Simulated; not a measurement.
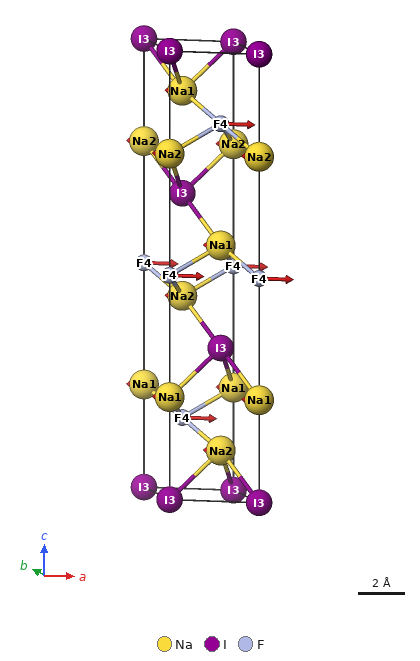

Normal modes of solid Na2IF (a generated structure), at the zone centre. The optical levels lie at 46i (×2), 100 (×2), 104 (×2), 128, 164, 203 cm⁻¹. One mode is drawn. The red arrows are the displacements of the atoms (eigenvector over the root of the mass), of arbitrary overall length and sign. The picture is a ball-and-stick view of the conventional cell (3 times the calculation's cell), seen slightly off an axis. Lengths and directions refer to the drawn axes.

Theory: DFT PBE, scalar-relativistic, plane waves, PAW. Settings: plane-wave cutoff 420 eV; k-point mesh 9 × 9 × 9; occupations fixed; no spin polarisation.

Frequencies are those without the non-analytic (LO–TO) term.

To which level does it belong?

Answer. The level at 46i cm⁻¹. This is the E_u mode (doubly degenerate; one member of the set is drawn), the lowest optical level, infrared-active by symmetry. The F sublattice moves against the Na and I sublattices, along a; it stretches the shortest F–Na bonds (2.63 Å); the kinetic energy is shared as F 86 %, Na 11 %, I 3 %. The frequency is imaginary, so the structure is unstable against this distortion. Freezing in the drawn pattern lowers the space group from R-3m to C2 (No. 5). Its infrared intensity is 5.3 (D/Å)²/amu for the set.

Timing: the PBE phonon run behind this took 6.5 min on one thread (processor not recorded). The program was a development build.
